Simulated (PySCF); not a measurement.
Frequency calculation of SiH$_{2}$Cl$_{2}$

- system: SiH$_{2}$Cl$_{2}$
- method: RKS PBE0-D4/def2-TZVP, density fitting (PySCF 2.14.0)

The geometry comes from this level: PBE0-D4/def2-TZVP.

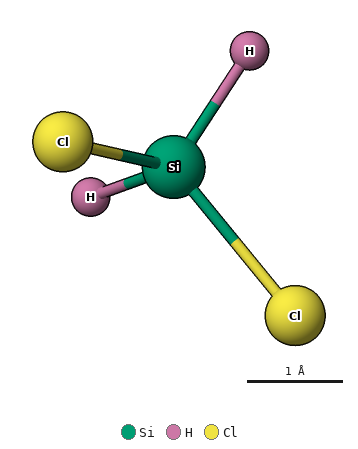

Figure 1. The structure (ball-and-stick view, seen at a tilt). Bond lengths as drawn: Cl–Si 2.04 Å and H–Si 1.48 Å.

Input:
```python
import json, numpy as np
from pyscf import gto, scf, dft, mp, cc
EV, BOHR = 27.211386245988, 0.529177210903
mol = gto.M(atom="""
Si -0.805717 0.263866 -0.536812
H -0.842697 -1.203149 -0.384809
H -1.625790 0.741617 -1.666579
Cl -1.511534 1.111374 1.179445
Cl 1.127202 0.832706 -0.856452
""", basis="def2-tzvp", charge=0, spin=0, max_memory=8670, verbose=0)
def mean_field(mol, dm=None):
    mf = dft.RKS(mol, xc="pbe0").density_fit()
    mf.conv_tol = 1e-9; mf.grids.level = 4
    mf.kernel(dm0=dm)
    if not mf.converged: mf = mf.newton().run(mf.mo_coeff, mf.mo_occ)
    assert mf.converged
    return mf
def d4(mol):
    from pyscf.dispersion.dftd4 import DFTD4Dispersion
    real = gto.M(atom=[(mol.atom_pure_symbol(i), mol.atom_coord(i)) for i in range(5)], unit='B', charge=mol.charge, spin=None, basis='def2-svp', verbose=0)
    r = DFTD4Dispersion(real, xc="pbe0", atm=True).get_dispersion(grad=True); return r["energy"], r["gradient"]
def energy_and_gradient(mol, dm=None):
    mf = mean_field(mol, dm); e, g = d4(mol)
    return mf, (mf.e_tot + e) * EV, (mf.nuc_grad_method().kernel()[:5] + g) * EV / BOHR
out = {}
from pyscf.hessian import thermo
mf = mean_field(mol); n = mol.natm; h = mf.Hessian().kernel(); x0 = mol.atom_coords()
for i in range(n):
    for a in range(3):
        g = []
        for s in (1, -1):
            x = x0.copy(); x[i, a] += s * 0.005; g.append(d4(mol.set_geom_(x, unit='B', inplace=False))[1])
        h[i, :, a, :] += (g[0] - g[1]) / 0.01
for i in range(n): h[i, i] -= h[i].sum(0)  # translational sum rule: the analytic Hessian lacks the grid's response
w = thermo.harmonic_analysis(mol, h, imaginary_freq=False)['freq_wavenumber']; r = w[w > 0] * 1.239842e-4; T = [298.15, 498.15, 698.15, 898.15]
print("Vibrations: " + " ".join(f"{a:.2f}" for a in w) + f" cm⁻¹, zero-point energy {r.sum() / 2:.6f} eV")
A = [r.sum() / 2 + 8.617333e-5 * t * np.log(1 - np.exp(-r / 8.617333e-5 / t)).sum() for t in T]
out.update(energy=(mf.e_tot + d4(mol)[0]) * EV, converged=True, hessian=(h.transpose(0, 2, 1, 3).reshape(3 * n, -1) * EV / BOHR**2).round(5).tolist(), temperatures=T, free_energy=A)
out['s2'] = mf.spin_square()[0]; out['nelec'] = mol.nelec
print(f"Total energy {out['energy']:.6f} eV, <S^2> {out['s2']:.4f}")
json.dump(out, open("out.json", "w"), default=float)
```

Run as:
```bash
OMP_NUM_THREADS=4 python run.py
```

The program's output:
```
Vibrations: 185.38 529.48 592.06 593.40 706.55 870.16 949.73 2268.11 2282.61 cm⁻¹, zero-point energy 0.556533 eV
Total energy -32947.753292 eV, <S^2> 0.0000
```

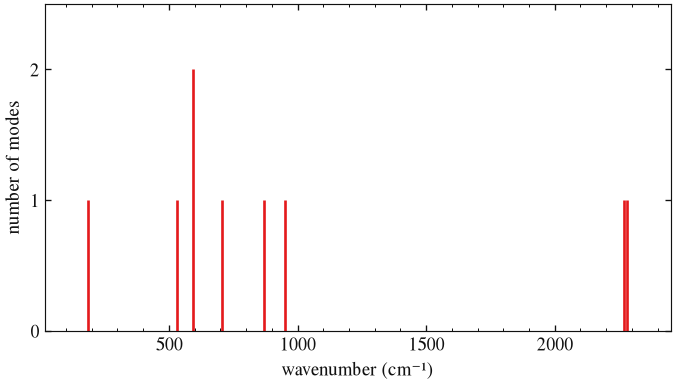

Figure 2. Harmonic vibrational wavenumbers from the force constants; neighbouring modes closer than 10 cm⁻¹ are counted in one stick. 9 modes from 185 to 2283 cm⁻¹, none imaginary.

Summary:

```json
{"quantity": "outcome", "value": "converged"}
{"quantity": "total energy", "value": "−32947.7533 eV"}
{"quantity": "hardware", "value": "4 threads of Arm Neoverse V2, 23 GiB of memory available, shared host"}
{"quantity": "wall time", "value": "58 s (CPU time 3.5 min)"}
{"quantity": "peak memory", "value": "1.6 GiB"}
```
